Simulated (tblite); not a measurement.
# C2H8O2Si3: geometry relaxation (part 1 of 4)

System: C2H8O2Si3.
Method: GFN2-xTB geometry optimisation, gas phase (tblite 0.8.0).

It belongs to a series of runs on one base structure; here: constitutional isomer.

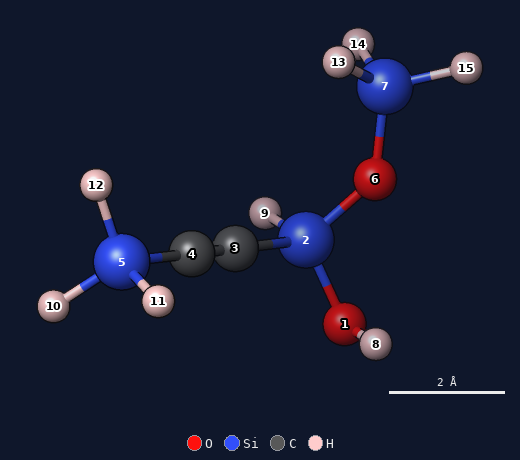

*The input geometry (ball-and-stick view, seen at a tilt; atoms are numbered from 1 in the order of the input).*

Bond lengths as drawn: C–C 1.18 Å, C–Si 1.88 to 1.90 Å, H–O 0.97 Å, H–Si 1.47 to 1.49 Å and O–Si 1.65 to 1.66 Å.

Input file
```
{"job": {"kind": "relax", "xc": "GFN2-xTB", "basis": "xTB"}, "charge": 0, "multiplicity": 1}
O     -0.424700    -0.580700    -2.830600
Si    -0.923100    -0.151700    -1.310200
C      0.220800    -0.921900    -0.010300
C      0.941000    -1.391900     0.803000
Si     2.073800    -2.150900     2.102800
O     -0.939600     1.492400    -1.210000
Si    -1.449000     2.654300    -0.150900
H      0.442700    -0.228800    -3.075800
H     -2.291900    -0.658100    -1.104000
H      1.902400    -3.625100     2.145200
H      3.489800    -1.847700     1.771100
H      1.766600    -1.600700     3.441900
H     -0.731100     2.512700     1.149400
H     -2.902300     2.503700     0.083800
H     -1.179700     4.002400    -0.712300
```

The first line tells a small driver script what to run in tblite; the rest is the geometry in Å.

Run as:
```bash
OMP_NUM_THREADS=1 python <driver script> task.json out
```

The program's output
```
step      E/eV     max force
  0    -592.27021    3.694
  1    -592.10661    6.602
  2    -592.37385    0.952
  3    -592.39704    0.415
  4    -592.42265    0.869
  5    -592.44603    0.613
  6    -592.45534    0.315
  7    -592.46588    0.406
  8    -592.47497    0.512
  9    -592.48265    0.318
 10    -592.48649    0.154
 11    -592.48885    0.154
 12    -592.49097    0.208
 13    -592.49294    0.163
 14    -592.49486    0.129
 15    -592.49693    0.134
 16    -592.49906    0.190
 17    -592.50082    0.147
 18    -592.50201    0.086
 19    -592.50287    0.088
 20    -592.50381    0.121
 21    -592.50496    0.122
 22    -592.50603    0.075
 23    -592.50681    0.068
 24    -592.50742    0.072
 25    -592.50805    0.085
 26    -592.50882    0.086
 27    -592.50965    0.072
 28    -592.51047    0.097
 29    -592.51117    0.095
 30    -592.51171    0.058
 31    -592.51215    0.066
 32    -592.51262    0.071
 33    -592.51318    0.108
 34    -592.51378    0.097
 35    -592.51423    0.049
 36    -592.51454    0.044
 37    -592.51490    0.064
 38    -592.51553    0.113
 39    -592.51651    0.140
 40    -592.51750    0.111
 41    -592.51800    0.047
 42    -592.51820    0.041
 43    -592.51839    0.045
 44    -592.51871    0.067
 45    -592.51914    0.067
 46    -592.51946    0.045
 47    -592.51959    0.018
 48    -592.51963    0.016
 49    -592.51966    0.017
 50    -592.51971    0.011
 51    -592.51974    0.011
 52    -592.51976    0.009
```

Trajectory as extended XYZ (Å, eV, eV/Å), 53 frames, from step=0 to step=52
```
15
Properties=species:S:1:pos:R:3:forces:R:3 step=0 energy=-592.27021
O    -0.4247   -0.5807   -2.8306    0.2850   0.6030   0.9000
Si   -0.9231   -0.1517   -1.3102    0.1440  -0.4090  -0.1620
C     0.2208   -0.9219   -0.0103   -2.1510   1.6330  -2.5210
C     0.9410   -1.3919    0.8030    2.2190  -1.4730   2.5460
Si    2.0738   -2.1509    2.1028   -0.0660   0.0180  -0.1780
O    -0.9396    1.4924   -1.2100   -0.1720   0.2020   0.6710
Si   -1.4490    2.6543   -0.1509    0.1070  -0.0200   0.0980
H     0.4427   -0.2288   -3.0758   -0.5110  -0.2550  -0.0610
H    -2.2919   -0.6581   -1.1040    0.3710   0.1070  -0.2200
H     1.9024   -3.6251    2.1452   -0.0400   0.3370  -0.0950
H     3.4898   -1.8477    1.7711   -0.3430  -0.0110  -0.0060
H     1.7666   -1.6007    3.4419   -0.0250  -0.0230  -0.2790
H    -0.7311    2.5127    1.1494   -0.1680  -0.0800  -0.4860
H    -2.9023    2.5037    0.0838    0.3040  -0.0690  -0.1160
H    -1.1797    4.0024   -0.7123    0.0470  -0.5600  -0.0890
15
Properties=species:S:1:pos:R:3:forces:R:3 step=1 energy=-592.10661
O    -0.4207   -0.5721   -2.8177   -0.0490   0.3040   0.5990
Si   -0.9211   -0.1575   -1.3125   -0.4730   0.3480  -0.4560
C     0.1901   -0.8985   -0.0463    4.0610  -2.4760   4.5210
C     0.9727   -1.4130    0.8393   -4.0190   2.6400  -4.5240
Si    2.0729   -2.1506    2.1002    0.5080  -0.3510   0.5370
O    -0.9421    1.4953   -1.2004   -0.1180  -0.0720   0.5180
Si   -1.4474    2.6540   -0.1495    0.0310  -0.0130   0.0930
H     0.4354   -0.2324   -3.0767   -0.0890  -0.0710  -0.1660
H    -2.2866   -0.6566   -1.1071    0.2650   0.0690  -0.2280
H     1.9019   -3.6203    2.1438   -0.0390   0.2450  -0.0830
H     3.4849   -1.8478    1.7710   -0.2540  -0.0030  -0.0150
H     1.7663   -1.6010    3.4379   -0.0230  -0.0160  -0.2300
H    -0.7335    2.5115    1.1424   -0.1040  -0.0800  -0.3520
H    -2.8979    2.5027    0.0822    0.2410  -0.0630  -0.0950
H    -1.1790    3.9944   -0.7136    0.0640  -0.4620  -0.1190
15
Properties=species:S:1:pos:R:3:forces:R:3 step=2 energy=-592.37385
O    -0.4206   -0.5696   -2.8131   -0.0410   0.2490   0.4610
Si   -0.9236   -0.1561   -1.3153   -0.0140   0.1010   0.1820
C     0.2102   -0.9103   -0.0241    0.6450  -0.2340   0.6600
C     0.9529   -1.4000    0.8171   -0.5810   0.3720  -0.6290
Si    2.0757   -2.1526    2.1030    0.0090  -0.0100  -0.0220
O    -0.9430    1.4952   -1.1965   -0.0970  -0.1060   0.4630
Si   -1.4471    2.6539   -0.1488    0.0100  -0.0050   0.1030
H     0.4341   -0.2332   -3.0777   -0.0570  -0.0570  -0.1630
H    -2.2846   -0.6560   -1.1087    0.2190   0.0490  -0.2170
H     1.9016   -3.6184    2.1432   -0.0460   0.1990  -0.0840
H     3.4829   -1.8478    1.7709   -0.2120   0.0070  -0.0280
H     1.7661   -1.6011    3.4362   -0.0320  -0.0020  -0.1990
H    -0.7344    2.5110    1.1398   -0.0810  -0.0800  -0.3040
H    -2.8962    2.5022    0.0815    0.2100  -0.0620  -0.0880
H    -1.1786    3.9910   -0.7144    0.0700  -0.4220  -0.1330
15
Properties=species:S:1:pos:R:3:forces:R:3 step=3 energy=-592.39704
O    -0.4209   -0.5650   -2.8049    0.0060   0.2010   0.2960
Si   -0.9232   -0.1552   -1.3120    0.0660   0.0970   0.3360
C     0.2153   -0.9104   -0.0195   -0.1320   0.2670  -0.2010
C     0.9489   -1.3976    0.8131    0.2030  -0.1420   0.2560
Si    2.0753   -2.1524    2.1020   -0.0830   0.0550  -0.1050
O    -0.9447    1.4937   -1.1884   -0.0640  -0.1210   0.3920
Si   -1.4469    2.6538   -0.1470   -0.0190  -0.0140   0.0800
H     0.4327   -0.2344   -3.0804   -0.0690  -0.0540  -0.1390
H    -2.2807   -0.6551   -1.1124    0.1510   0.0200  -0.1980
H     1.9008   -3.6149    2.1418   -0.0530   0.1440  -0.0840
H     3.4792   -1.8477    1.7705   -0.1590   0.0190  -0.0410
H     1.7655   -1.6011    3.4327   -0.0410   0.0130  -0.1640
H    -0.7358    2.5096    1.1344   -0.0300  -0.0810  -0.1970
H    -2.8925    2.5011    0.0799    0.1410  -0.0600  -0.0710
H    -1.1774    3.9836   -0.7167    0.0820  -0.3430  -0.1590
15
Properties=species:S:1:pos:R:3:forces:R:3 step=4 energy=-592.42265
O    -0.4208   -0.5559   -2.7902    0.0170   0.1160   0.0870
Si   -0.9220   -0.1520   -1.3025    0.1290   0.0780   0.3900
C     0.2198   -0.9062   -0.0167   -0.4350   0.4470  -0.5070
C     0.9471   -1.3967    0.8120    0.5180  -0.3450   0.6070
Si    2.0738   -2.1515    2.0994   -0.1360   0.0950  -0.1360
O    -0.9478    1.4898   -1.1719   -0.0050  -0.1020   0.2600
Si   -1.4470    2.6533   -0.1437   -0.0620  -0.0200   0.0450
H     0.4294   -0.2368   -3.0859   -0.0460  -0.0290  -0.1060
H    -2.2737   -0.6538   -1.1203    0.0280  -0.0300  -0.1610
H     1.8989   -3.6083    2.1385   -0.0640   0.0430  -0.0800
H     3.4721   -1.8472    1.7691   -0.0610   0.0390  -0.0640
H     1.7641   -1.6009    3.4258   -0.0560   0.0410  -0.0920
H    -0.7379    2.5065    1.1250    0.0620  -0.0800   0.0020
H    -2.8859    2.4988    0.0769    0.0040  -0.0580  -0.0370
H    -1.1745    3.9690   -0.7223    0.1050  -0.1950  -0.2070
15
Properties=species:S:1:pos:R:3:forces:R:3 step=5 energy=-592.44603
O    -0.4206   -0.5426   -2.7708    0.0220   0.0370  -0.0890
Si   -0.9186   -0.1465   -1.2847    0.1330  -0.0140   0.2350
C     0.2244   -0.8974   -0.0143   -0.2740   0.3080  -0.2700
C     0.9473   -1.3973    0.8140    0.3700  -0.2330   0.4290
Si    2.0701   -2.1491    2.0946   -0.1070   0.0770  -0.0870
O    -0.9515    1.4834   -1.1469    0.0750  -0.0280   0.0810
Si   -1.4485    2.6524   -0.1387   -0.0920   0.0040   0.0310
H     0.4247   -0.2403   -3.0947   -0.0360  -0.0020  -0.0510
H    -2.2649   -0.6530   -1.1331   -0.1010  -0.0840  -0.1090
H     1.8952   -3.5997    2.1330   -0.0760  -0.0750  -0.0740
H     3.4624   -1.8457    1.7661    0.0540   0.0620  -0.0900
H     1.7612   -1.5997    3.4156   -0.0770   0.0770   0.0050
H    -0.7388    2.5011    1.1142    0.1670  -0.0700   0.2460
H    -2.8783    2.4948    0.0726   -0.1890  -0.0530   0.0100
H    -1.1687    3.9478   -0.7336    0.1320  -0.0060  -0.2650
15
Properties=species:S:1:pos:R:3:forces:R:3 step=6 energy=-592.45534
O    -0.4203   -0.5363   -2.7635   -0.0230   0.0120  -0.0740
Si   -0.9154   -0.1444   -1.2743    0.0620  -0.0690   0.0420
C     0.2266   -0.8916   -0.0124   -0.0270   0.1200   0.0300
C     0.9488   -1.3983    0.8165    0.1130  -0.0500   0.1340
Si    2.0674   -2.1473    2.0918   -0.0190   0.0150  -0.0040
O    -0.9518    1.4803   -1.1349    0.0970   0.0170   0.0220
Si   -1.4506    2.6522   -0.1360   -0.0640   0.0300   0.0720
H     0.4221   -0.2418   -3.0993   -0.0070   0.0190  -0.0360
H    -2.2626   -0.6540   -1.1404   -0.0970  -0.0870  -0.0880
H     1.8924   -3.5972    2.1294   -0.0750  -0.0910  -0.0700
H     3.4591   -1.8441    1.7633    0.0690   0.0630  -0.0900
H     1.7586   -1.5979    3.4114   -0.0800   0.0850   0.0310
H    -0.7365    2.4976    1.1136    0.1590  -0.0500   0.2670
H    -2.8782    2.4922    0.0709   -0.2360  -0.0460   0.0260
H    -1.1640    3.9385   -0.7429    0.1290   0.0330  -0.2620
15
Properties=species:S:1:pos:R:3:forces:R:3 step=7 energy=-592.46588
O    -0.4208   -0.5288   -2.7563   -0.0250  -0.0050  -0.0660
Si   -0.9111   -0.1437   -1.2626   -0.0680  -0.0830  -0.1670
C     0.2301   -0.8836   -0.0078    0.2220  -0.0870   0.3290
C     0.9513   -1.3993    0.8205   -0.1700   0.1560  -0.1910
Si    2.0645   -2.1453    2.0890    0.1170  -0.0780   0.1180
O    -0.9501    1.4774   -1.1208    0.0940   0.0550  -0.0050
Si   -1.4541    2.6527   -0.1310   -0.0050   0.0500   0.1270
H     0.4192   -0.2430   -3.1054   -0.0170   0.0270  -0.0030
H    -2.2619   -0.6569   -1.1505   -0.0440  -0.0710  -0.0630
H     1.8876   -3.5961    2.1238   -0.0670  -0.0720  -0.0630
H     3.4567   -1.8409    1.7583    0.0520   0.0540  -0.0780
H     1.7540   -1.5941    3.4072   -0.0750   0.0790   0.0400
H    -0.7308    2.4928    1.1182    0.0890  -0.0090   0.1990
H    -2.8831    2.4883    0.0696   -0.2070  -0.0250   0.0360
H    -1.1560    3.9286   -0.7588    0.1030   0.0100  -0.2130
15
Properties=species:S:1:pos:R:3:forces:R:3 step=8 energy=-592.47497
O    -0.4215   -0.5226   -2.7522   -0.0540  -0.0310  -0.0440
Si   -0.9084   -0.1446   -1.2548   -0.1400  -0.0460  -0.2720
C     0.2339   -0.8760   -0.0013    0.2790  -0.1660   0.3960
C     0.9537   -1.3995    0.8241   -0.2690   0.2330  -0.3030
Si    2.0639   -2.1448    2.0884    0.1920  -0.1280   0.1830
O    -0.9466    1.4758   -1.1087    0.0600   0.0630   0.0100
Si   -1.4573    2.6542   -0.1241    0.0430   0.0460   0.1330
H     0.4162   -0.2435   -3.1106    0.0040   0.0430   0.0100
H    -2.2623   -0.6609   -1.1606    0.0110  -0.0520  -0.0430
H     1.8821   -3.5968    2.1176   -0.0530  -0.0400  -0.0510
H     3.4558   -1.8370    1.7523    0.0270   0.0380  -0.0570
H     1.7485   -1.5891    3.4044   -0.0590   0.0620   0.0350
H    -0.7239    2.4884    1.1265   -0.0010   0.0350   0.0960
H    -2.8915    2.4844    0.0692   -0.1030   0.0030   0.0370
H    -1.1470    3.9202   -0.7771    0.0620  -0.0590  -0.1300
15
Properties=species:S:1:pos:R:3:forces:R:3 step=9 energy=-592.48265
O    -0.4230   -0.5180   -2.7505   -0.0320  -0.0450  -0.0710
Si   -0.9079   -0.1463   -1.2519   -0.1270   0.0190  -0.2180
C     0.2376   -0.8691    0.0066    0.1480  -0.1170   0.2420
C     0.9558   -1.3984    0.8274   -0.1780   0.1740  -0.1980
Si    2.0663   -2.1463    2.0909    0.1670  -0.1060   0.1540
O    -0.9422    1.4754   -1.0979    0.0110   0.0360   0.0390
Si   -1.4595    2.6562   -0.1157    0.0650   0.0160   0.0870
H     0.4137   -0.2430   -3.1150   -0.0090   0.0440   0.0300
H    -2.2629   -0.6658   -1.1704    0.0430  -0.0370  -0.0280
H     1.8760   -3.5986    2.1110   -0.0330  -0.0140  -0.0340
H     3.4559   -1.8327    1.7457    0.0110   0.0190  -0.0310
H     1.7423   -1.5833    3.4029   -0.0350   0.0360   0.0250
H    -0.7175    2.4852    1.1365   -0.0830   0.0750   0.0020
H    -2.9013    2.4810    0.0697    0.0360   0.0350   0.0350
H    -1.1375    3.9117   -0.7961    0.0170  -0.1340  -0.0340
15
Properties=species:S:1:pos:R:3:forces:R:3 step=10 energy=-592.48649
O    -0.4241   -0.5172   -2.7523   -0.0410  -0.0490  -0.0690
Si   -0.9094   -0.1468   -1.2540   -0.0450   0.0410  -0.1040
C     0.2388   -0.8660    0.0114   -0.0230  -0.0180   0.0360
C     0.9567   -1.3968    0.8289   -0.0180   0.0600  -0.0140
Si    2.0700   -2.1486    2.0944    0.0720  -0.0390   0.0660
O    -0.9397    1.4760   -1.0928   -0.0160  -0.0010   0.0490
Si   -1.4596    2.6574   -0.1104    0.0490  -0.0140   0.0370
H     0.4123   -0.2418   -3.1163    0.0060   0.0490   0.0240
H    -2.2631   -0.6691   -1.1754    0.0360  -0.0330  -0.0260
H     1.8724   -3.6003    2.1073   -0.0190  -0.0050  -0.0210
H     3.4567   -1.8302    1.7419    0.0120   0.0070  -0.0150
H     1.7387   -1.5797    3.4030   -0.0160   0.0160   0.0160
H    -0.7156    2.4851    1.1423   -0.1060   0.0880  -0.0220
H    -2.9059    2.4802    0.0708    0.1100   0.0510   0.0330
H    -1.1327    3.9059   -0.8059   -0.0010  -0.1540   0.0100
15
Properties=species:S:1:pos:R:3:forces:R:3 step=11 energy=-592.48885
O    -0.4256   -0.5178   -2.7549   -0.0110  -0.0310  -0.0790
Si   -0.9110   -0.1465   -1.2573    0.0250   0.0260   0.0010
C     0.2385   -0.8646    0.0141   -0.1200   0.0410  -0.0880
C     0.9573   -1.3951    0.8300    0.0810  -0.0130   0.0990
Si    2.0733   -2.1505    2.0975   -0.0160   0.0220  -0.0140
O    -0.9386    1.4763   -1.0895   -0.0210  -0.0300   0.0370
Si   -1.4587    2.6577   -0.1069    0.0210  -0.0340   0.0000
H     0.4118   -0.2402   -3.1163   -0.0140   0.0390   0.0260
H    -2.2626   -0.6715   -1.1783    0.0200  -0.0320  -0.0270
H     1.8702   -3.6014    2.1050   -0.0100  -0.0030  -0.0130
H     3.4575   -1.8288    1.7397    0.0170   0.0000  -0.0040
H     1.7365   -1.5776    3.4036   -0.0020   0.0030   0.0110
H    -0.7167    2.4870    1.1452   -0.0920   0.0870   0.0000
H    -2.9062    2.4808    0.0721    0.1240   0.0540   0.0350
H    -1.1302    3.9001   -0.8107   -0.0010  -0.1300   0.0150
15
Properties=species:S:1:pos:R:3:forces:R:3 step=12 energy=-592.49097
O    -0.4270   -0.5189   -2.7584   -0.0140  -0.0110  -0.0440
Si   -0.9121   -0.1458   -1.2604    0.0760  -0.0190   0.0590
C     0.2372   -0.8634    0.0163   -0.1470   0.0560  -0.1360
C     0.9580   -1.3928    0.8312    0.1140  -0.0400   0.1380
Si    2.0760   -2.1517    2.1001   -0.0820   0.0680  -0.0740
O    -0.9381    1.4760   -1.0857   -0.0140  -0.0540   0.0110
Si   -1.4575    2.6573   -0.1038   -0.0020  -0.0460  -0.0290
H     0.4109   -0.2380   -3.1159   -0.0060   0.0380   0.0130
H    -2.2616   -0.6742   -1.1816    0.0060  -0.0300  -0.0280
H     1.8681   -3.6023    2.1027   -0.0020   0.0040  -0.0050
H     3.4585   -1.8276    1.7376    0.0170  -0.0060   0.0060
H     1.7346   -1.5757    3.4042    0.0100  -0.0090   0.0050
H    -0.7196    2.4904    1.1475   -0.0600   0.0780   0.0450
H    -2.9038    2.4825    0.0740    0.0950   0.0500   0.0390
H    -1.1281    3.8922   -0.8147    0.0090  -0.0780   0.0010
15
Properties=species:S:1:pos:R:3:forces:R:3 step=13 energy=-592.49294
O    -0.4289   -0.5196   -2.7617    0.0130   0.0170  -0.0190
Si   -0.9118   -0.1455   -1.2625    0.0780  -0.0680   0.0780
C     0.2354   -0.8622    0.0183   -0.1010   0.0240  -0.1070
C     0.9589   -1.3900    0.8330    0.0740  -0.0170   0.0950
Si    2.0773   -2.1519    2.1014   -0.1030   0.0820  -0.0960
O    -0.9379    1.4745   -1.0810   -0.0010  -0.0700  -0.0190
Si   -1.4563    2.6561   -0.1010   -0.0040  -0.0490  -0.0430
H     0.4099   -0.2352   -3.1155   -0.0220   0.0270   0.0090
H    -2.2601   -0.6775   -1.1857    0.0020  -0.0250  -0.0260
H     1.8658   -3.6028    2.1002    0.0060   0.0210   0.0000
H     3.4594   -1.8264    1.7356    0.0050  -0.0130   0.0160
H     1.7327   -1.5739    3.4045    0.0210  -0.0200  -0.0030
H    -0.7236    2.4950    1.1506   -0.0260   0.0680   0.0890
H    -2.8997    2.4849    0.0765    0.0350   0.0400   0.0460
H    -1.1254    3.8824   -0.8192    0.0230  -0.0150  -0.0200
15
Properties=species:S:1:pos:R:3:forces:R:3 step=14 energy=-592.49486
O    -0.4305   -0.5197   -2.7650    0.0060   0.0330   0.0320
Si   -0.9105   -0.1466   -1.2633    0.0430  -0.1040   0.0440
C     0.2331   -0.8613    0.0199   -0.0190  -0.0290  -0.0390
C     0.9598   -1.3865    0.8349   -0.0010   0.0270   0.0130
Si    2.0770   -2.1508    2.1012   -0.0790   0.0660  -0.0770
O    -0.9377    1.4716   -1.0762    0.0120  -0.0750  -0.0380
Si   -1.4550    2.6541   -0.0987    0.0150  -0.0420  -0.0400
H     0.4083   -0.2319   -3.1152   -0.0060   0.0280  -0.0090
H    -2.2584   -0.6812   -1.1908    0.0050  -0.0210  -0.0210
H     1.8635   -3.6026    2.0974    0.0110   0.0440   0.0020
H     3.4601   -1.8254    1.7337   -0.0160  -0.0200   0.0260
H     1.7311   -1.5724    3.4046    0.0290  -0.0280  -0.0120
H    -0.7279    2.5009    1.1553   -0.0020   0.0570   0.1080
H    -2.8953    2.4879    0.0798   -0.0320   0.0270   0.0500
H    -1.1221    3.8719   -0.8246    0.0350   0.0380  -0.0380
15
Properties=species:S:1:pos:R:3:forces:R:3 step=15 energy=-592.49693
O    -0.4323   -0.5190   -2.7677    0.0290   0.0430   0.0510
Si   -0.9085   -0.1498   -1.2635   -0.0230  -0.1080  -0.0020
C     0.2306   -0.8609    0.0213    0.0680  -0.0850   0.0360
C     0.9604   -1.3820    0.8371   -0.0820   0.0720  -0.0770
Si    2.0755   -2.1484    2.0997   -0.0220   0.0290  -0.0270
O    -0.9371    1.4669   -1.0714    0.0190  -0.0680  -0.0390
Si   -1.4532    2.6510   -0.0967    0.0410  -0.0260  -0.0230
H     0.4065   -0.2276   -3.1152   -0.0100   0.0220  -0.0180
H    -2.2563   -0.6858   -1.1968    0.0050  -0.0200  -0.0130
H     1.8611   -3.6015    2.0942    0.0130   0.0680   0.0020
H     3.4604   -1.8247    1.7322   -0.0400  -0.0240   0.0320
H     1.7299   -1.5712    3.4044    0.0330  -0.0330  -0.0200
H    -0.7327    2.5084    1.1627    0.0080   0.0460   0.0950
H    -2.8912    2.4917    0.0845   -0.0830   0.0140   0.0480
H    -1.1175    3.8610   -0.8316    0.0430   0.0700  -0.0450
15
Properties=species:S:1:pos:R:3:forces:R:3 step=16 energy=-592.49906
O    -0.4334   -0.5179   -2.7703    0.0250   0.0330   0.0660
Si   -0.9068   -0.1552   -1.2636   -0.0830  -0.0780  -0.0530
C     0.2280   -0.8617    0.0220    0.1160  -0.1120   0.0720
C     0.9607   -1.3765    0.8391   -0.1200   0.0840  -0.1210
Si    2.0733   -2.1452    2.0976    0.0400  -0.0120   0.0320
O    -0.9362    1.4606   -1.0675    0.0150  -0.0440  -0.0170
Si   -1.4504    2.6473   -0.0953    0.0520  -0.0010   0.0000
H     0.4045   -0.2226   -3.1154    0.0130   0.0260  -0.0360
H    -2.2543   -0.6912   -1.2032   -0.0080  -0.0270  -0.0060
H     1.8589   -3.5991    2.0911    0.0120   0.0800   0.0000
H     3.4602   -1.8245    1.7312   -0.0540  -0.0240   0.0340
H     1.7293   -1.5707    3.4040    0.0330  -0.0320  -0.0220
H    -0.7378    2.5175    1.1724    0.0060   0.0340   0.0480
H    -2.8884    2.4961    0.0905   -0.0900   0.0030   0.0380
H    -1.1121    3.8511   -0.8394    0.0430   0.0710  -0.0370
```

Timing: the GFN2-xTB geometry optimisation behind this (15 atoms in its input) took 0.72 s on one thread of Intel Xeon at 2.7 GHz, with a peak memory of 0.18 GiB. The host was shared, so the time is rough.
